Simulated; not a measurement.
Input

```
basis:
  gaussian:
    orbitals: def2-TZVPD
crystal:
  periodic: [false, false, false]
  atoms:
    - symbol: C
      position_ang: [-1.549591, 1.400538, 1.272242]
    - symbol: C
      position_ang: [-0.296291, 1.503470, 1.675392]
    - symbol: Li
      position_ang: [-4.421642, 1.606822, 0.675194]
    - symbol: "N"
      position_ang: [-2.730107, 1.455901, 1.005121]
    - symbol: H
      position_ang: [0.517341, 0.833966, 1.392595]
hamiltonian:
  xc: pbe0
output: {forces: true, orbitals: {seedname: orbitals}}
magnetization:
  spin_polarized: true
  initial_magnetization: 1
```

Launched as:

```sh
dft run input.yaml --threads 1 --pin off --max-ram 2610MiB --events-out events.jsonl --progress --plain --runs-dir runs
```

Geometry: PBE0-D3(BJ)/def2-SVP.

All numbers below come from isolated molecule in a Gaussian basis; Kohn-Sham density functional theory, functional PBE0.

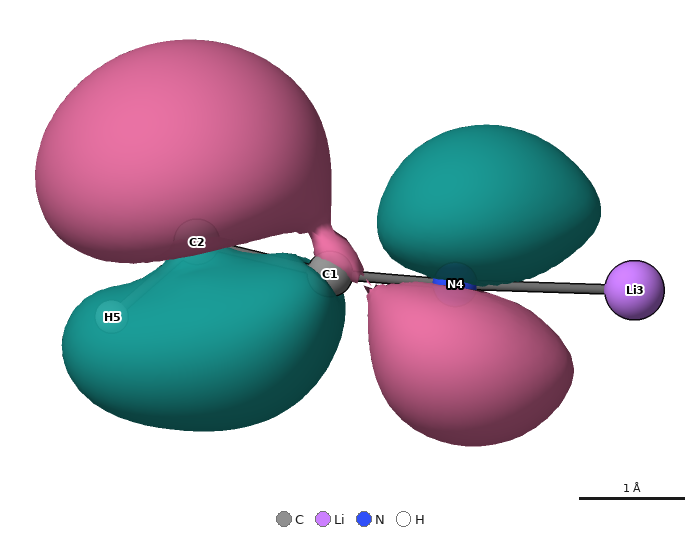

C2HLiN (SMILES [Li][N]=C=[CH]) (doublet). The HOMO (β) at ±0.08 Å⁻³ᐟ² (teal and pink are the two phases), seen across its widest extent.

> What is the character of this orbital?

It lies mainly on C2 (about 55 %), N4 (about 25 %) and C1 (about 15 %); it is symmetric in the molecular plane (an in-plane orbital: σ, lone-pair or in-plane π type). Its energy is −4.80 eV.

Run time: the run behind this (5 atoms in its input) took 9 s of wall time on one thread of Arm Neoverse V1. The host was shared, and the program was a development build.
